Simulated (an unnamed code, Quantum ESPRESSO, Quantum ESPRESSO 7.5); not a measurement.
## Band edges of honeycomb InAs, 1 layer under strain

Wanted: deformation of the bands of honeycomb InAs, 1 layer, driven from Python.

Method: plane-wave DFT, PBE, GBRV ultrasoft pseudopotentials (geometry by the unnamed code with PAW datasets; geometry under PBE), in Quantum ESPRESSO 7.5.

## Step 1: Starting point

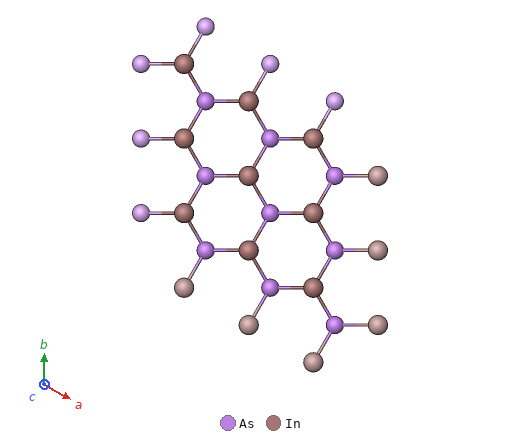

Start, viewed from above; arsenic purple, indium brown. 3×3×1 cells are drawn. Some periodic images of atoms are drawn too.

The cell holds 2 atoms: 1 As and 1 In. Cell: a = 4.360 Å, b = 4.360 Å, c = 15.660 Å, α = 90.0°, β = 90.0°, γ = 120.0°. It derives from InAs. Vacuum lies along c.

This sheet is a model structure: its symmetry is held, and its stability is not tested here.

## Step 2: Relaxation with the unnamed code

A relaxation in the unnamed code fixes the structure of this slab for the runs on it.

input.yaml

```yaml
crystal:
  lattice:
    - [4.36, 0.0, 0.0]
    - [-2.18, 3.7758707605, 0.0]
    - [0.0, 0.0, 15.66]
  atoms:
    - { symbol: As, position: [0.6666666667, 0.3333333333, 0.4789272031] }
    - { symbol: In, position: [0.3333333333, 0.6666666667, 0.5210727969] }
kpoints:
  mp_grid: { grid: [6, 6, 1] }
hamiltonian:
  xc: pbe
scf:
  occupations: { method: fermi_dirac, width: 0.05 }
  convergence: { dr2_threshold: 1.0e-08 }
efield:
  axis: 3
  dipole_correction: true
  ramp_position: 0.97
  ramp_width: 0.04
relax:
  f_tol: 0.01
  cell: { fix: [c, alpha, beta] }
output:
  write_potential: true
  write_density: true
  volumetric_format: npy
```

Command:

```sh
> dft run input.yaml --threads 2 --pin off --max-ram 4096MiB --backend cpu --events-out ev --progress --plain --runs-dir out
```

Numbers of over 12 decimals in the logs are rounded to 6 here.

Log:

```text
Warning: relax.cell: scf.convergence.dr2_threshold = 1e-8 eV is looser than the 2e-10 eV advised for a relaxation that steers and ends on the stress (1e-10 eV for each atom of the cell: 2). What an SCF threshold leaves in a stress goes as its square root, and in the free energy as the threshold itself, and one threshold admits the most on a small cell: [figures from the program's tests cut] Set scf.convergence.dr2_threshold to 2e-10 eV or tighter. The threshold is an SCF's pass mark: one that does not reach it within its budget of iterations ends unconverged, or closes short of it on a stop that the run arms, and scf.convergence.dr2_threshold's page says what that costs each kind of run
Engine: dft, aarch64-unknown-linux-gnu
Pseudopotentials: kind: paw
Pseudopotential: As, paw, valence charge 15, recommended cutoff 420 eV (normal), As.paw
Pseudopotential: In, paw, valence charge 13, recommended cutoff 420 eV (normal), In.paw
Functional definition: PBE
  parameter kappa = 0.804
  parameter beta = 0.066725
  exchange = pbe_x(kappa = kappa, mu = beta*pi^2/3)
  correlation = pbe_c(beta = beta)
Crystal: 2 atoms, lattice volume = 257.807 Å³
Basis set: ecut = 420 eV, 5039 PW (Γ), exchange–correlation on 60×60×216 points (8 copies of the dense FFT grid, shifted against one another)
Bands: 18, of which v1, the nominal top of the filled ones, is band 14 counted from 1 (13 counted from 0)
Symmetry: 6 space group operations
Space group: P3m1 (ITA 156), of the structure as read, at distance tolerance 6.4e-5 Å
k-points: 7 of 36 (time reversal used)
Non-local potential: As, projectors of the file, l = 0: 2, l = 1: 2, l = 2: 3, l = 3: 1
Non-local potential: In, projectors of the file, l = 0: 2, l = 1: 2, l = 2: 2, l = 3: 2
PAW form: soft (Blöchl's): semilocal exchange-correlation on the pseudo side does not see the compensation charge
PAW one-centre angular grid: As, 590 points (default); XC on 64 Gauss nodes
PAW one-centre angular grid: In, 590 points (default); XC on 64 Gauss nodes
Initial density: superposition of atomic densities (neutral atoms: chi_scale 0, normalization atom), corrected by the library's trained network
Initial wavefunctions: pseudopotential atomic-orbital guess
Functional: x = pbe(κ = 0.804, μ = 0.219515), c = pbe(β = 0.066725)
SCF iter   1: F=—  HF=-10453.650201 eV  |F-HF|=—  |Δ(HF+E_count)|=         —  Δρ=1.69e-3  dr2=1.28e-2  ethr=1.77e-3  p=0.070 e·Å  D=4.93e-2 V/Å  ΔV_dip=-0.77 eV  dr2_dipole=3.69e-5  V_vac-E_F(+/−)=4.13/4.90 eV  ⟨swp⟩=6.7  Hψ=712  notcnv=0
efield: sawtooth ramp at fractional position 0.9700 (set: `efield.ramp_position`, or a place that a band, a saddle search or an elastic batch's reference lends), width 0.0400; the density the first Hamiltonian is built on has a dipole p = 0.070 e·Å; the dipole correction subtracts the counter field D = 4.93e-2 V/Å, which shifts the + side's vacuum level by -0.77 eV against the − side's; the planar-averaged density in the ramp window peaks in size at 5.4e-5 e/Å³
preconditioner: auto → Resta (q_TF=auto, 1.885 Å⁻¹)  ε∞=1.5  [insulator: Δε(μ)=0.758 eV  Ē_g=13.590 eV  σ=0.050 eV  W_gap=1.00  n_scr=38 (ndim 8)  ℏωp=9.8 eV  f_vac=0.707  D(μ)=0.00/eV (n_scr^D=0)  ε∞_Penn≈1.5  vacuum switching on, ρ_ref=1.3e-2 e/Å³]
SCF iter   2: F=—  HF=-10453.652291 eV  |F-HF|=—  |Δ(HF+E_count)|=   2.09e-3  Δρ=7.64e-4  dr2=2.91e-3  ethr=4.58e-5  p=0.070 e·Å  D=4.93e-2 V/Å  ΔV_dip=-0.77 eV  dr2_dipole=5.17e-4  V_vac-E_F(+/−)=4.19/4.96 eV  ⟨swp⟩=2.6  Hψ=239  notcnv=0
SCF iter   3: F=—  HF=-10453.653496 eV  |F-HF|=—  |Δ(HF+E_count)|=   1.21e-3  Δρ=4.49e-4  dr2=2.03e-3  ethr=1.04e-5  p=0.086 e·Å  D=6.05e-2 V/Å  ΔV_dip=-0.95 eV  dr2_dipole=2.81e-4  V_vac-E_F(+/−)=4.10/5.05 eV  ⟨swp⟩=2.0  Hψ=217  notcnv=0
SCF iter   4: F=—  HF=-10453.653695 eV  |F-HF|=—  |Δ(HF+E_count)|=   1.99e-4  Δρ=1.46e-4  dr2=6.86e-5  ethr=7.24e-6  p=0.083 e·Å  D=5.81e-2 V/Å  ΔV_dip=-0.91 eV  dr2_dipole=5.38e-6  V_vac-E_F(+/−)=4.14/5.05 eV  ⟨swp⟩=2.1  Hψ=170  notcnv=0
SCF iter   5: F=—  HF=-10453.653813 eV  |F-HF|=—  |Δ(HF+E_count)|=   1.18e-4  Δρ=4.02e-5  dr2=5.77e-6  ethr=2.45e-7  p=0.084 e·Å  D=5.92e-2 V/Å  ΔV_dip=-0.93 eV  dr2_dipole=1.77e-7  V_vac-E_F(+/−)=4.13/5.06 eV  ⟨swp⟩=2.9  Hψ=222  notcnv=0
SCF iter   6: F=—  HF=-10453.653867 eV  |F-HF|=—  |Δ(HF+E_count)|=   5.49e-5  Δρ=9.93e-6  dr2=3.02e-7  ethr=2.06e-8  p=0.084 e·Å  D=5.92e-2 V/Å  ΔV_dip=-0.93 eV  dr2_dipole=1.56e-8  V_vac-E_F(+/−)=4.13/5.06 eV  ⟨swp⟩=2.9  Hψ=204  notcnv=0
SCF iter   7: F=—  HF=-10453.653869 eV  |F-HF|=—  |Δ(HF+E_count)|=   1.24e-6  Δρ=2.43e-6  dr2=1.72e-8  ethr=1.08e-9  p=0.084 e·Å  D=5.91e-2 V/Å  ΔV_dip=-0.93 eV  dr2_dipole=4.16e-10  V_vac-E_F(+/−)=4.13/5.06 eV  ⟨swp⟩=2.9  Hψ=228  notcnv=0
SCF iter   8: F=-10453.653869 eV  HF=-10453.653869 eV  |F-HF|=1.63e-9  |Δ(HF+E_count)|=   4.86e-8  Δρ=7.45e-7  dr2=1.74e-9  ethr=3.57e-11  p=0.084 e·Å  D=5.91e-2 V/Å  ΔV_dip=-0.93 eV  dr2_dipole=1.87e-11  V_vac-E_F(+/−)=4.13/5.06 eV  ⟨swp⟩=8.3  Hψ=738  notcnv=0
SCF 1 converged in 8 iterations: F = -10453.653869 eV  dr2 = 1.74e-9
  greatest PAW one-centre occupation: 0.999 electrons in one spin orbital (limit 2), on the As atom at site 0 (counted from 0), in its partial waves of l = 2
relax step   1: F+E_penalty+E_count = -10453.65386878 eV  Δ(F+E_penalty+E_count) = +0.000e0 eV  max|allowed force component| = 4.199e-3 eV/Å  Δτ_max = 0.0000 Å  P = +0.002 GPa  Ω = 257.807 Å³  fix = [c, alpha, beta]  reactions: c +0.002 GPa  (8 SCF iters, accepted)
Initial density: handed on by an earlier stage of this run
Initial wavefunctions: pseudopotential atomic-orbital guess (no wavefunctions were taken with the density)
iter 1 solved again at ethr=7.93e-8 eV; its pass at ethr=3.10e-3 eV (dr2=2.22e-5 eV) is discarded
SCF iter   1: F=—  HF=-10453.653832 eV  |F-HF|=—  |Δ(HF+E_count)|=         —  Δρ=7.29e-7  dr2=1.70e-9  ethr=7.93e-8  p=0.084 e·Å  D=5.91e-2 V/Å  ΔV_dip=-0.93 eV  dr2_dipole=1.80e-11  V_vac-E_F(+/−)=4.13/5.06 eV  ⟨swp⟩=3.6  Hψ=1038  notcnv=0
efield: sawtooth ramp at fractional position 0.9700 (set: `efield.ramp_position`, or a place that a band, a saddle search or an elastic batch's reference lends), width 0.0400; the density the first Hamiltonian is built on has a dipole p = 0.084 e·Å; the dipole correction subtracts the counter field D = 5.91e-2 V/Å, which shifts the + side's vacuum level by -0.93 eV against the − side's; the planar-averaged density in the ramp window peaks in size at 2.1e-7 e/Å³
eigensolver tolerance schedule: the retry pair's looser diagonalisation over-reported the residual by 13053.95 of it (diagonalisation noise at 0.50 of the residual, at the tolerance the schedule requests for it); recorded, not acted on — ethr = c·dr2/N_el stays at c = 1.0e-1
preconditioner: auto → Resta (q_TF=auto, 1.885 Å⁻¹)  ε∞=1.5  [insulator: Δε(μ)=0.799 eV  Ē_g=13.649 eV  σ=0.050 eV  W_gap=1.00  n_scr=38 (ndim 8)  ℏωp=9.8 eV  f_vac=0.708  D(μ)=0.00/eV (n_scr^D=0)  ε∞_Penn≈1.5  vacuum switching on, ρ_ref=1.4e-2 e/Å³]
SCF iter   2: F=—  HF=-10453.653869 eV  |F-HF|=—  |Δ(HF+E_count)|=   3.70e-5  Δρ=3.65e-7  dr2=4.32e-10  ethr=6.08e-12  p=0.084 e·Å  D=5.91e-2 V/Å  ΔV_dip=-0.93 eV  dr2_dipole=1.25e-11  V_vac-E_F(+/−)=4.13/5.06 eV  ⟨swp⟩=13.3  Hψ=1006  notcnv=0
SCF iter   3: F=-10453.653869 eV  HF=-10453.653869 eV  |F-HF|=4.07e-10  |Δ(HF+E_count)|=  8.88e-10  Δρ=1.83e-7  dr2=1.01e-10  ethr=1.54e-12  p=0.084 e·Å  D=5.91e-2 V/Å  ΔV_dip=-0.93 eV  dr2_dipole=1.48e-13  V_vac-E_F(+/−)=4.13/5.06 eV  ⟨swp⟩=5.0  Hψ=665  notcnv=0
SCF 2 converged in 3 iterations: F = -10453.653869 eV  dr2 = 1.01e-10
relax step   2: F+E_penalty+E_count = -10453.65386878 eV  Δ(F+E_penalty+E_count) = -1.690e-9 eV  max|allowed force component| = 4.199e-3 eV/Å  Δτ_max = 0.0000 Å  P = +0.002 GPa  Ω = 257.807 Å³  fix = [c, alpha, beta]  reactions: c +0.002 GPa  stress off target by 1.65e-3 GPa on what of the cell is left free  SCF on the basis re-selected at this cell (its energy is not comparable with the rows above)  (3 SCF iters)
basis re-selected at this cell: Δ(F+E_penalty+E_count) = -1.690e-9 eV, ΔP = -0.000 GPa vs the last step (what re-selecting the basis moved, of the pressure what is left beyond the Pulay correction that the steps carried, after the strain that the cell walked since its last selection, with what the two solves' SCF thresholds leave and, on support functions, any second-order correction that the steps lacked; it is no m [...]
SCF converged after 3 iterations
Free energy (F): -10453.653869 eV
Harris-Foulkes:  -10453.653869 eV  (|F-HF|=4.07e-10)
Internal energy: -10453.653835 eV  (E = F + TS)
E sigma→0 (E₀):  -10453.653852 eV
Entropy (-TS):   -0.000034 eV (-0.017 meV/atom)
Fermi energy:    -1.950596 eV
Dipole field:    D = 0.059096 V/Å  (p = 0.084196 e·Å, saw-weighted, corrected)
Work function:   Φ+ = 4.1346 eV   Φ− = 5.0601 eV
Levels:          The Fermi level and band energies are counted from a zero that moves with the ramp; work functions are not
--- Per-component energies (eV) ---
  E_band       = -581.202652
  E_kinetic    = 343.861859
  E_local      = -11554.205252  (includes V_loc(G=0)·N_el)
  E_nonlocal   = -303.930433
  E_hartree    = 5589.961626
  E_xc         = -293.284030
  E_vxc        = -176.695475  (∫ρ·V_xc dr)
  E_paw        = -5989.218907  (= ΣΔE_a)
  E_vpaw       = -69.941493  (= ΣTr[D̂ρ^β])
  E_aug_tail   = 0.000035  (compensation charges beyond the density's cutoff)
  E_efield     = 0.002488  (sawtooth field / dipole correction)
  E_vefield    = -0.215146  (∫n·V_field dr)
  E_ewald      = 1753.158779
  E_smearing   = -0.000034  (= −TS)
  E_closure    = -0.000000  (closes the sum)
  Σ components = -10453.653869   (vs F -10453.653869, Δ=0.00e0)
--- Forces (eV/Å), atoms counted from 1 ---
  atom   1  As     0.00000000     0.00000000    -0.00419924
  atom   2  In    -0.00000000    -0.00000000     0.00419926
  max |Σ_I F_I| component: 2.20e-8 eV/Å
--- Stress (GPa, compression-positive) ---
        0.001651      -0.000000       0.000000
       -0.000000       0.001651      -0.000000
        0.000000      -0.000000       0.001775
  P = ⅓ Tr σ = 0.0017 GPa (0.017 kbar)
--- Band table (eV; the first three rows and the last of 7) ---
  k-point 0: bands = [... 10 lower, -12.7128, -4.6123, -2.3844, -2.3844, -1.5855, 0.8492, 2.5814, 2.5955]
  k-point 1: bands = [... 10 lower, -12.5100, -5.0626, -3.4817, -2.7637, -0.3267, 1.0337, 2.2742, 2.8207]
  k-point 2: bands = [... 10 lower, -12.0077, -6.5689, -3.3509, -3.2123, -0.2849, 0.6690, 2.7702, 3.7221]
  k-point 6: bands = [... 10 lower, -11.4976, -7.3460, -4.8969, -2.3861, -0.5706, 2.7387, 3.2760, 3.8178]
--- Relaxed structure (1 steps of the walk, 1 accepted, 1 SCFs on fresh bases) ---
  F+E_penalty+E_count = -10453.65386878 eV   max|allowed force component| = 4.199e-3 eV/Å   (the final SCF, on the basis selected at the relaxed cell)
  cell:  # Å, volume = 257.8074 Å³
    - [4.360000, 0.0, 0.0]
    - [-2.180000, 3.775871, 0.0]
    - [0.0, 0.0, 15.66]
  atoms:
    - { symbol: As, position: [0.666667, 0.333333, 0.4789272031] }
    - { symbol: In, position: [0.333333, 0.666667, 0.5210727969] }
```

Run time: 3 s. Hardware: 2 threads of Arm Neoverse V2, shared host; peak memory 0.42 GiB.

Little changed from the start: no atom moved by 0.005 Å and no cell edge by 0.1 %.

Numbers from this step:

```
free energy                                                      : -10453.6539 eV
Fermi energy                                                     : -1.951 eV
gap by band count                                                : 0.7989 eV
symmetry operations                                              : 6
dipole along the normal                                          : 0.08420 e·Å
vacuum level at the upper face over a Fermi level inside the gap : 4.135 eV
vacuum level at the lower face over a Fermi level inside the gap : 5.060 eV
```

(Continued in part 2 of 2.)

[Logs are printed without paths, hosts, clocks, repeated set-up lines and the standing remarks that a program may print on its own settings, such as how far it seeks lower states.]

[Hosts, paths, dates, database ids (printed as entryN), source tags and the programs' standing remarks are cut or masked in the printed files.]

[Maps of the electrostatic potential energy from the unnamed code leave out the sawtooth potential of an applied field or a dipole correction, so their vacuum need not be flat; planar profiles and work functions include it.]
